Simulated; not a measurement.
# Slab bands of 1T-NiTe2, single

Aim: the slab bands of 1T-NiTe2, single, with their weight on the outer layers.

Program: an electronic-structure code. Level of theory: plane-wave DFT, PBE-D3(BJ), built-in PAW, in the first sound run; inputs show where later runs differ. Results are calculated unless marked as measured.

### 1. The starting structure

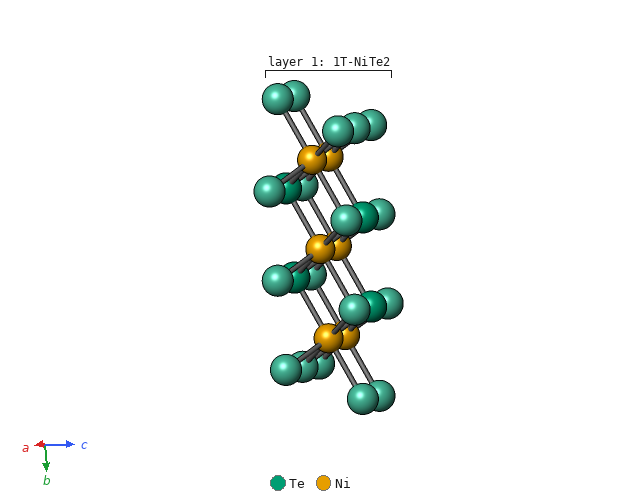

Start, viewed from the side, with the c axis across the page; tellurium teal, nickel orange. 1×2×1 cells are drawn. Some periodic images of atoms are drawn too.

The cell holds 3 atoms: 2 Te and 1 Ni. Cell: a = 3.780 Å, b = 3.780 Å, c = 20.504 Å, α = 90.0°, β = 90.0°, γ = 120.0°. Vacuum lies along c.

### 2. Relaxing the slab

The structure is relaxed first, because levels and dipoles at a surface follow the positions of the outer atoms.

input.yaml reads:

```yaml
crystal:
  lattice:
    - [3.78, 0.0, 0.0]
    - [-1.89, 3.2735760263, 0.0]
    - [0.0, 0.0, 20.503961661]
  atoms:
    - { symbol: Te, position: [0.6666666667, 0.3333333333, 0.4389395644] }
    - { symbol: Ni, position: [0.0, 0.0, 0.5] }
    - { symbol: Te, position: [0.3333333333, 0.6666666667, 0.5610604356] }
kpoints:
  mp_grid: { grid: [12, 12, 1] }
hamiltonian:
  xc: pbe
  dispersion: d3bj
scf:
  occupations: { method: fermi_dirac, width: 0.1 }
  convergence: { dr2_threshold: 1.0e-08 }
efield:
  axis: 3
  dipole_correction: true
  ramp_position: 0.97
  ramp_width: 0.06
relax:
  f_tol: 0.01
  max_steps: 60
output:
  write_potential: true
  write_density: true
  volumetric_format: npy
```

Launch:

```console
$ dft run input.yaml --threads 2 --pin off --max-ram 3072MiB --backend cpu --events-out ev --progress --plain --runs-dir out
```

Numbers of over 12 decimals in the logs are rounded to 6 here.

Output:

```text
Engine: dft, aarch64-unknown-linux-gnu
Pseudopotentials: kind: paw
Pseudopotential: Te, paw, valence charge 16, recommended cutoff 420 eV (normal), Te.paw
Pseudopotential: Ni, paw, valence charge 18, recommended cutoff 420 eV (normal), Ni.paw
Functional definition: PBE
  parameter kappa = 0.804
  parameter beta = 0.066725
  exchange = pbe_x(kappa = kappa, mu = beta*pi^2/3)
  correlation = pbe_c(beta = beta)
Crystal: 3 atoms, lattice volume = 253.718 Å³
Basis set: ecut = 420 eV, 4929 PW (Γ), exchange–correlation on 54×54×288 points (8 copies of the dense FFT grid, shifted against one another)
Bands: 30, of which v1, the nominal top of the filled ones, is band 25 counted from 1 (24 counted from 0)
Symmetry: 6 space group operations
k-points: 19 of 144 (time reversal used)
Non-local potential: Te, projectors of the file, l = 0: 2, l = 1: 2, l = 2: 2, l = 3: 2
Non-local potential: Ni, projectors of the file, l = 0: 3, l = 1: 2, l = 2: 3, l = 3: 1
PAW form: soft (Blöchl's): semilocal exchange-correlation on the pseudo side does not see the compensation charge
PAW one-centre angular grid: Te, 590 points (default); XC on 64 Gauss nodes
PAW one-centre angular grid: Ni, 590 points (default); XC on 64 Gauss nodes
Initial density: superposition of atomic densities (neutral atoms: chi_scale 0, normalization atom), corrected by the library's trained network
Initial wavefunctions: pseudopotential atomic-orbital guess
Functional: x = pbe(κ = 0.804, μ = 0.219515), c = pbe(β = 0.066725)
SCF iter   1: F=—  HF=-19800.947419 eV  |F-HF|=—  |Δ(HF+E_count)|=         —  Δρ=3.02e-3  dr2=2.14e-2  ethr=1.77e-3  p=0.000 e·Å  D=3.17e-14 V/Å  ΔV_dip=-0.00 eV  dr2_dipole=2.62e-8  V_vac-E_F(+/−)=4.36/4.36 eV  ⟨swp⟩=8.8  Hψ=2937  notcnv=0
efield: sawtooth ramp at fractional position 0.9700 (set: `efield.ramp_position`, or a place that a band, a saddle search or an elastic batch's reference lends), width 0.0600; the density the first Hamiltonian is built on has a dipole p = 0.000 e·Å; the dipole correction subtracts the counter field D = 3.17e-14 V/Å, which shifts the + side's vacuum level by -0.00 eV against the − side's; the planar-averaged density in the ramp window peaks in size at 1.2e-5 e/Å³
preconditioner: auto → LDOS  [metal: Δε(μ)=0.166 eV  Ē_g=7.899 eV  σ=0.100 eV  W_gap=0.39  n_scr=42 (ndim 8)  ℏωp=10.9 eV  f_vac=0.694  D(μ)=1.30/eV (n_scr^D=6)  β→1.0]
SCF iter   2: F=—  HF=-19800.947225 eV  |F-HF|=—  |Δ(HF+E_count)|=   1.94e-4  Δρ=3.40e-3  dr2=2.49e-2  ethr=4.29e-5  p=-0.000 e·Å  D=-1.40e-5 V/Å  ΔV_dip=0.00 eV  dr2_dipole=3.52e-8  V_vac-E_F(+/−)=4.34/4.34 eV  ⟨swp⟩=3.5  Hψ=1455  notcnv=0
SCF iter   3: F=—  HF=-19800.946454 eV  |F-HF|=—  |Δ(HF+E_count)|=   7.71e-4  Δρ=1.64e-3  dr2=4.48e-3  ethr=4.29e-5  p=-0.000 e·Å  D=-7.93e-6 V/Å  ΔV_dip=0.00 eV  dr2_dipole=5.51e-9  V_vac-E_F(+/−)=4.32/4.32 eV  ⟨swp⟩=2.1  Hψ=769  notcnv=0
SCF iter   4: F=—  HF=-19800.946065 eV  |F-HF|=—  |Δ(HF+E_count)|=   3.89e-4  Δρ=2.90e-4  dr2=2.28e-4  ethr=8.96e-6  p=-0.000 e·Å  D=-3.96e-6 V/Å  ΔV_dip=0.00 eV  dr2_dipole=5.30e-10  V_vac-E_F(+/−)=4.32/4.32 eV  ⟨swp⟩=2.0  Hψ=658  notcnv=0
SCF iter   5: F=—  HF=-19800.946038 eV  |F-HF|=—  |Δ(HF+E_count)|=   2.69e-5  Δρ=1.11e-4  dr2=2.46e-5  ethr=4.56e-7  p=-0.000 e·Å  D=-1.89e-6 V/Å  ΔV_dip=0.00 eV  dr2_dipole=6.61e-11  V_vac-E_F(+/−)=4.32/4.32 eV  ⟨swp⟩=2.8  Hψ=1024  notcnv=0
SCF iter   6: F=—  HF=-19800.946034 eV  |F-HF|=—  |Δ(HF+E_count)|=   4.18e-6  Δρ=6.90e-6  dr2=2.36e-7  ethr=4.93e-8  p=-0.000 e·Å  D=-3.67e-7 V/Å  ΔV_dip=0.00 eV  dr2_dipole=5.46e-14  V_vac-E_F(+/−)=4.32/4.32 eV  ⟨swp⟩=2.0  Hψ=648  notcnv=0
SCF iter   7: F=—  HF=-19800.946080 eV  |F-HF|=—  |Δ(HF+E_count)|=   4.57e-5  Δρ=5.52e-6  dr2=7.26e-8  ethr=4.71e-10  p=-0.000 e·Å  D=-1.39e-7 V/Å  ΔV_dip=0.00 eV  dr2_dipole=4.71e-13  V_vac-E_F(+/−)=4.32/4.32 eV  ⟨swp⟩=3.2  Hψ=1096  notcnv=0
SCF iter   8: F=—  HF=-19800.946080 eV  |F-HF|=—  |Δ(HF+E_count)|=   7.46e-8  Δρ=4.23e-6  dr2=3.42e-8  ethr=1.45e-10  p=-0.000 e·Å  D=-3.91e-8 V/Å  ΔV_dip=0.00 eV  dr2_dipole=2.22e-14  V_vac-E_F(+/−)=4.32/4.32 eV  ⟨swp⟩=1.3  Hψ=594  notcnv=0
SCF iter   9: F=-19800.946080 eV  HF=-19800.946080 eV  |F-HF|=5.22e-9  |Δ(HF+E_count)|=   1.32e-9  Δρ=1.75e-7  dr2=6.09e-11  ethr=2.00e-11  p=-0.000 e·Å  D=-2.60e-9 V/Å  ΔV_dip=0.00 eV  dr2_dipole=7.88e-15  V_vac-E_F(+/−)=4.32/4.32 eV  ⟨swp⟩=7.7  Hψ=3689  notcnv=0
SCF 1 converged in 9 iterations: F = -19800.946080 eV  dr2 = 6.09e-11
  greatest PAW one-centre occupation: 1.000 electrons in one spin orbital (limit 2), on the Ni atom at site 1 (counted from 0), in its partial waves of l = 1
relax step   1: F+E_penalty+E_count = -19800.94608001 eV  Δ(F+E_penalty+E_count) = +0.000e0 eV  max|allowed force component| = 9.849e-1 eV/Å  Δτ_max = 0.0000 Å  (9 SCF iters, accepted)
Initial density: handed on by an earlier stage of this run
Initial wavefunctions: those handed on with the density
iter 1 solved again at ethr=1.69e-4 eV; its pass at ethr=3.10e-3 eV (dr2=8.43e-2 eV) is discarded
SCF iter   1: F=—  HF=-19801.015468 eV  |F-HF|=—  |Δ(HF+E_count)|=         —  Δρ=6.70e-3  dr2=8.21e-2  ethr=1.69e-4  p=-0.000 e·Å  D=-2.60e-9 V/Å  ΔV_dip=0.00 eV  dr2_dipole=8.52e-15  V_vac-E_F(+/−)=4.53/4.53 eV  ⟨swp⟩=1.6  Hψ=2712  notcnv=0
efield: sawtooth ramp at fractional position 0.9700 (set: `efield.ramp_position`, or a place that a band, a saddle search or an elastic batch's reference lends), width 0.0600; the density the first Hamiltonian is built on has a dipole p = -0.000 e·Å; the dipole correction subtracts the counter field D = -2.60e-9 V/Å, which shifts the + side's vacuum level by +0.00 eV against the − side's; the planar-averaged density in the ramp window peaks in size at 9.4e-6 e/Å³
preconditioner: auto → LDOS  [metal: Δε(μ)=0.095 eV  Ē_g=7.443 eV  σ=0.100 eV  W_gap=0.23  n_scr=42 (ndim 8)  ℏωp=10.9 eV  f_vac=0.675  D(μ)=1.87/eV (n_scr^D=6)  β→1.0]
SCF iter   2: F=—  HF=-19801.005695 eV  |F-HF|=—  |Δ(HF+E_count)|=   9.77e-3  Δρ=1.64e-3  dr2=3.29e-3  ethr=1.64e-4  p=0.000 e·Å  D=1.10e-7 V/Å  ΔV_dip=-0.00 eV  dr2_dipole=2.34e-16  V_vac-E_F(+/−)=4.59/4.59 eV  ⟨swp⟩=2.9  Hψ=990  notcnv=0
SCF iter   3: F=—  HF=-19801.008172 eV  |F-HF|=—  |Δ(HF+E_count)|=   2.48e-3  Δρ=7.39e-4  dr2=2.17e-3  ethr=6.58e-6  p=0.000 e·Å  D=4.16e-8 V/Å  ΔV_dip=-0.00 eV  dr2_dipole=2.13e-14  V_vac-E_F(+/−)=4.58/4.58 eV  ⟨swp⟩=2.1  Hψ=1154  notcnv=0
SCF iter   4: F=—  HF=-19801.007772 eV  |F-HF|=—  |Δ(HF+E_count)|=   4.00e-4  Δρ=2.65e-4  dr2=1.35e-4  ethr=4.33e-6  p=0.000 e·Å  D=2.86e-8 V/Å  ΔV_dip=-0.00 eV  dr2_dipole=1.61e-15  V_vac-E_F(+/−)=4.57/4.57 eV  ⟨swp⟩=2.0  Hψ=990  notcnv=0
SCF iter   5: F=—  HF=-19801.007796 eV  |F-HF|=—  |Δ(HF+E_count)|=   2.47e-5  Δρ=2.92e-4  dr2=1.34e-4  ethr=2.69e-7  p=0.000 e·Å  D=9.74e-9 V/Å  ΔV_dip=-0.00 eV  dr2_dipole=1.24e-18  V_vac-E_F(+/−)=4.56/4.56 eV  ⟨swp⟩=2.3  Hψ=1065  notcnv=0
SCF iter   6: F=—  HF=-19801.007794 eV  |F-HF|=—  |Δ(HF+E_count)|=   2.20e-6  Δρ=5.78e-5  dr2=5.59e-6  ethr=2.68e-7  p=0.000 e·Å  D=5.48e-9 V/Å  ΔV_dip=-0.00 eV  dr2_dipole=7.88e-16  V_vac-E_F(+/−)=4.56/4.56 eV  ⟨swp⟩=2.1  Hψ=749  notcnv=0
SCF iter   7: F=—  HF=-19801.007817 eV  |F-HF|=—  |Δ(HF+E_count)|=   2.27e-5  Δρ=2.50e-5  dr2=1.15e-6  ethr=1.12e-8  p=0.000 e·Å  D=9.15e-9 V/Å  ΔV_dip=-0.00 eV  dr2_dipole=2.97e-15  V_vac-E_F(+/−)=4.56/4.56 eV  ⟨swp⟩=2.5  Hψ=983  notcnv=0
SCF iter   8: F=—  HF=-19801.007817 eV  |F-HF|=—  |Δ(HF+E_count)|=   3.00e-7  Δρ=8.98e-6  dr2=1.50e-7  ethr=2.31e-9  p=0.000 e·Å  D=7.43e-9 V/Å  ΔV_dip=-0.00 eV  dr2_dipole=3.19e-15  V_vac-E_F(+/−)=4.56/4.56 eV  ⟨swp⟩=1.6  Hψ=645  notcnv=0
SCF iter   9: F=-19801.007817 eV  HF=-19801.007817 eV  |F-HF|=4.88e-9  |Δ(HF+E_count)|=   1.14e-7  Δρ=9.39e-7  dr2=1.92e-9  ethr=2.00e-11  p=0.000 e·Å  D=5.57e-9 V/Å  ΔV_dip=-0.00 eV  dr2_dipole=4.36e-16  V_vac-E_F(+/−)=4.56/4.56 eV  ⟨swp⟩=7.9  Hψ=3851  notcnv=0
SCF 2 converged in 9 iterations: F = -19801.007817 eV  dr2 = 1.92e-9
relax step   2: F+E_penalty+E_count = -19801.00781728 eV  Δ(F+E_penalty+E_count) = -6.174e-2 eV  max|allowed force component| = 5.196e-1 eV/Å  Δτ_max = 0.1802 Å  (9 SCF iters, accepted)
SCF iter   1: F=—  HF=-19801.048948 eV  |F-HF|=—  |Δ(HF+E_count)|=         —  Δρ=2.26e-3  dr2=8.41e-3  ethr=2.69e-4  p=0.000 e·Å  D=5.57e-9 V/Å  ΔV_dip=-0.00 eV  dr2_dipole=2.42e-13  V_vac-E_F(+/−)=4.50/4.50 eV  ⟨swp⟩=4.5  Hψ=1687  notcnv=0
efield: sawtooth ramp at fractional position 0.9700 (set: `efield.ramp_position`, or a place that a band, a saddle search or an elastic batch's reference lends), width 0.0600; the density the first Hamiltonian is built on has a dipole p = 0.000 e·Å; the dipole correction subtracts the counter field D = 5.57e-9 V/Å, which shifts the + side's vacuum level by -0.00 eV against the − side's; the planar-averaged density in the ramp window peaks in size at 4.3e-6 e/Å³
preconditioner: auto → LDOS  [metal: Δε(μ)=0.150 eV  Ē_g=7.678 eV  σ=0.100 eV  W_gap=0.34  n_scr=42 (ndim 8)  ℏωp=10.9 eV  f_vac=0.683  D(μ)=1.46/eV (n_scr^D=6)  β→1.0]
SCF iter   2: F=—  HF=-19801.047896 eV  |F-HF|=—  |Δ(HF+E_count)|=   1.05e-3  Δρ=8.51e-4  dr2=2.29e-3  ethr=1.68e-5  p=-0.000 e·Å  D=-3.10e-8 V/Å  ΔV_dip=0.00 eV  dr2_dipole=2.53e-13  V_vac-E_F(+/−)=4.50/4.50 eV  ⟨swp⟩=3.0  Hψ=1287  notcnv=0
SCF iter   3: F=—  HF=-19801.047872 eV  |F-HF|=—  |Δ(HF+E_count)|=   2.36e-5  Δρ=5.41e-4  dr2=1.01e-3  ethr=4.59e-6  p=0.000 e·Å  D=2.61e-9 V/Å  ΔV_dip=-0.00 eV  dr2_dipole=9.42e-16  V_vac-E_F(+/−)=4.48/4.48 eV  ⟨swp⟩=2.1  Hψ=1032  notcnv=0
SCF iter   4: F=—  HF=-19801.047615 eV  |F-HF|=—  |Δ(HF+E_count)|=   2.57e-4  Δρ=2.59e-4  dr2=2.05e-4  ethr=2.01e-6  p=0.000 e·Å  D=2.01e-9 V/Å  ΔV_dip=-0.00 eV  dr2_dipole=1.67e-15  V_vac-E_F(+/−)=4.49/4.49 eV  ⟨swp⟩=2.2  Hψ=915  notcnv=0
SCF iter   5: F=—  HF=-19801.047588 eV  |F-HF|=—  |Δ(HF+E_count)|=   2.72e-5  Δρ=8.61e-5  dr2=1.39e-5  ethr=4.10e-7  p=-0.000 e·Å  D=-1.42e-9 V/Å  ΔV_dip=0.00 eV  dr2_dipole=4.68e-15  V_vac-E_F(+/−)=4.49/4.49 eV  ⟨swp⟩=2.8  Hψ=974  notcnv=0
SCF iter   6: F=—  HF=-19801.047607 eV  |F-HF|=—  |Δ(HF+E_count)|=   1.94e-5  Δρ=2.88e-5  dr2=1.54e-6  ethr=2.79e-8  p=-0.000 e·Å  D=-1.00e-9 V/Å  ΔV_dip=0.00 eV  dr2_dipole=5.19e-16  V_vac-E_F(+/−)=4.49/4.49 eV  ⟨swp⟩=2.6  Hψ=914  notcnv=0
SCF iter   7: F=—  HF=-19801.047648 eV  |F-HF|=—  |Δ(HF+E_count)|=   4.02e-5  Δρ=1.39e-5  dr2=3.71e-7  ethr=3.07e-9  p=-0.000 e·Å  D=-2.92e-9 V/Å  ΔV_dip=0.00 eV  dr2_dipole=6.45e-15  V_vac-E_F(+/−)=4.49/4.49 eV  ⟨swp⟩=2.2  Hψ=801  notcnv=0
SCF iter   8: F=—  HF=-19801.047648 eV  |F-HF|=—  |Δ(HF+E_count)|=   2.27e-7  Δρ=6.98e-6  dr2=9.26e-8  ethr=7.43e-10  p=-0.000 e·Å  D=-1.61e-9 V/Å  ΔV_dip=0.00 eV  dr2_dipole=3.91e-16  V_vac-E_F(+/−)=4.49/4.49 eV  ⟨swp⟩=1.2  Hψ=573  notcnv=0
SCF iter   9: F=-19801.047648 eV  HF=-19801.047648 eV  |F-HF|=8.95e-9  |Δ(HF+E_count)|=   3.93e-8  Δρ=9.31e-7  dr2=1.61e-9  ethr=2.00e-11  p=-0.000 e·Å  D=-1.00e-9 V/Å  ΔV_dip=0.00 eV  dr2_dipole=6.77e-15  V_vac-E_F(+/−)=4.49/4.49 eV  ⟨swp⟩=7.7  Hψ=3726  notcnv=0
SCF 3 converged in 9 iterations: F = -19801.047648 eV  dr2 = 1.61e-9
relax step   3: F+E_penalty+E_count = -19801.04764784 eV  Δ(F+E_penalty+E_count) = -3.983e-2 eV  max|allowed force component| = 2.505e-3 eV/Å  Δτ_max = 0.0730 Å  (9 SCF iters, accepted)
NSCF: frozen V_eff on 19 k-points
the search or the solves at the SCF's close seem to have found levels that the self-consistency loop had missed (the run counts 1). By its estimate they hold under 1e-12 electrons; where the run keeps them, the occupations were computed again with them
WARN: The input density's exchange-correlation potential varies sharply where the density is thin. Do not read a vacuum level from v_tot or v_xc, or from such a field of the output density. On a cell that repeats whose density bears no net charge and no dipole along the vacuum's axis use v_es (v_loc + v_h of the components); under efield.dipole_correction with no amplitude use v_es + v_field, which holds any external [...]
SCF converged after 9 iterations
Free energy (F): -19801.047648 eV
Harris-Foulkes:  -19801.047648 eV  (|F-HF|=8.95e-9)
Internal energy: -19800.996474 eV  (E = F + TS)
E sigma→0 (E₀):  -19801.022061 eV
Entropy (-TS):   -0.051174 eV (-17.058 meV/atom)
Fermi energy:    0.037725 eV
Dipole field:    D = 0.000000 V/Å  (p = 0.000000 e·Å, saw-weighted, corrected)
Work function:   Φ+ = 4.4946 eV   Φ− = 4.4946 eV
Levels:          The Fermi level and band energies are counted from a zero that moves with the ramp; work functions are not
--- Per-component energies (eV) ---
  E_band       = -1430.461803
  E_kinetic    = 644.609177
  E_local      = -46511.066585  (includes V_loc(G=0)·N_el)
  E_nonlocal   = 15.923669
  E_hartree    = 23012.760023
  E_xc         = -333.097083
  E_vxc        = -317.233392  (∫ρ·V_xc dr)
  E_paw        = -10956.099484  (= ΣΔE_a)
  E_vpaw       = -1288.209149  (= ΣTr[D̂ρ^β])
  E_aug_tail   = 0.000107  (compensation charges beyond the density's cutoff)
  E_efield     = 0.000000  (sawtooth field / dipole correction)
  E_vefield    = 0.000000  (∫n·V_field dr)
  E_ewald      = 14326.911634
  E_disp       = -0.937931  (pairwise vdW)
  E_smearing   = -0.051174  (= −TS)
  E_closure    = 0.000000  (closes the sum)
  Σ components = -19801.047648   (vs F -19801.047648, Δ=0.00e0)
--- Forces (eV/Å), atoms counted from 1 ---
  atom   1  Te    -0.00000000    -0.00000000     0.00250507
  atom   2  Ni    -0.00000000    -0.00000000    -0.00000009
  atom   3  Te     0.00000000     0.00000000    -0.00250516
  max |Σ_I F_I| component: 1.76e-7 eV/Å
--- Band table (eV; the first three rows and the last of 19) ---
  k-point 0: bands = [... 21 lower, -1.7164, -0.7266, 0.4610, 0.4610, 1.6369, 1.6369, 3.8043, 4.1228, ... 1 higher]
  k-point 1: bands = [... 21 lower, -1.7659, -0.6170, -0.0616, 0.2616, 1.2092, 1.6296, 3.9297, 4.2434, ... 1 higher]
  k-point 2: bands = [... 21 lower, -1.9325, -0.9504, -0.3446, -0.2061, 0.4109, 1.5823, 4.2166, 4.4590, ... 1 higher]
  k-point 18: bands = [... 21 lower, -2.8275, -2.2045, -1.6612, -1.6612, 0.3627, 0.3627, 4.4830, 6.4114, ... 1 higher]
--- Relaxed structure (3 steps of the walk, 3 accepted, 0 SCFs on fresh bases) ---
  F+E_penalty+E_count = -19801.04764784 eV   max|allowed force component| = 2.505e-3 eV/Å
  atoms:
    - { symbol: Te, position: [0.666667, 0.333333, 0.433709] }
    - { symbol: Ni, position: [0, 0, 0.500000] }
    - { symbol: Te, position: [0.333333, 0.666667, 0.566291] }
```

Run time: 26 s. Hardware: 2 threads of Arm Neoverse V1, shared host; peak memory 0.51 GiB.

Relaxation path:

| step | energy less that of the first step (eV) | largest force component (eV/Å) |
| --- | --- | --- |
| 1 | 0.0000 | 0.9849 |
| 2 | -0.0617 | 0.5196 |
| 3 | -0.1016 | 0.0025 |

The run keeps the 6 symmetry operations that it works with, so distortions that break them were not tested.

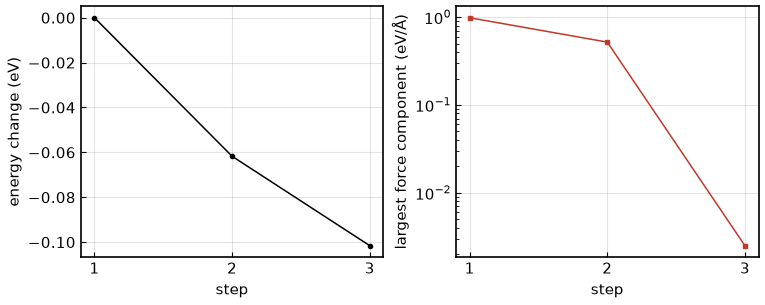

Energy and largest force along the relaxation.

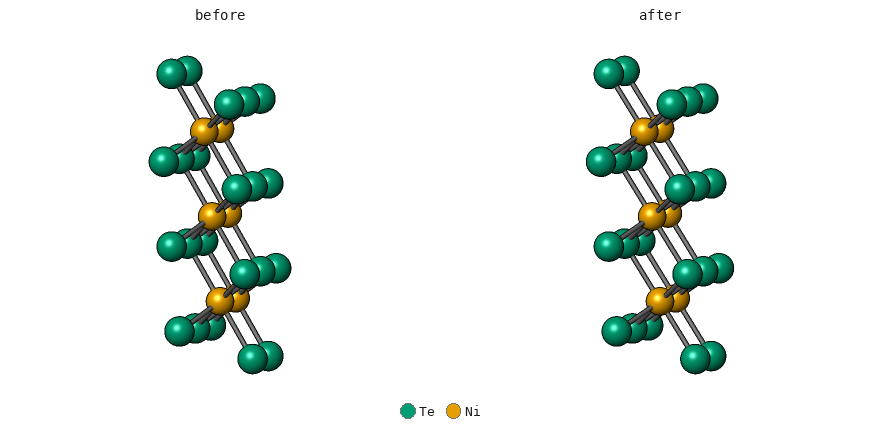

The structure before and after the relaxation, drawn at the same scale.

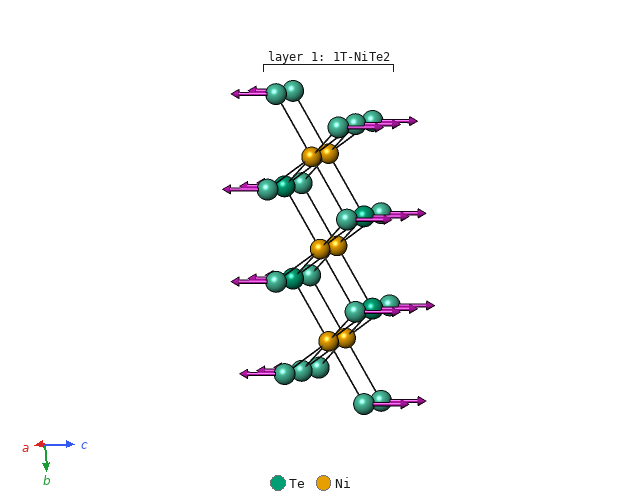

Displacements in the relaxation, exaggerated; the longest in the cell stands for 0.11 Å. 1×2×1 cells are drawn. Some periodic images of atoms are drawn too.

The atoms that moved most (Å):

```csv
atom,dx,dy,dz,length
Te3,0.000,0.000,0.107,0.107
Te1,0.000,0.000,-0.107,0.107
```

Final coordinates:

```xyz
3
Lattice="3.7800 0.0000 0.0000 -1.8900 3.2736 0.0000 0.0000 0.0000 20.5040" Properties=species:S:1:pos:R:3
Te    1.8900    1.0912    8.8928
Ni    0.0000    0.0000   10.2520
Te    0.0000    2.1824   11.6112
```

Numbers from this step:

- energy at zero smearing: -19801.0221 eV
- work function, upper face: 4.495 eV

The relaxation took 3 steps and lowered the energy by 0.10 eV; the largest force on the free atoms ends at 0.0025 eV/Å.

The work function of the upper face is 4.49 eV.

[end of part 1 of 3]

[Logs are printed without paths, hosts, clocks, repeated set-up lines and the standing remarks that a program may print on its own settings, such as how far it seeks lower states.]

[Hosts, paths, dates, database ids (printed as entryN), source tags and the programs' standing remarks are cut or masked in the printed files.]

[Maps of the electrostatic potential energy from the program leave out the sawtooth potential of an applied field or a dipole correction, so their vacuum need not be flat; planar profiles and work functions include it.]
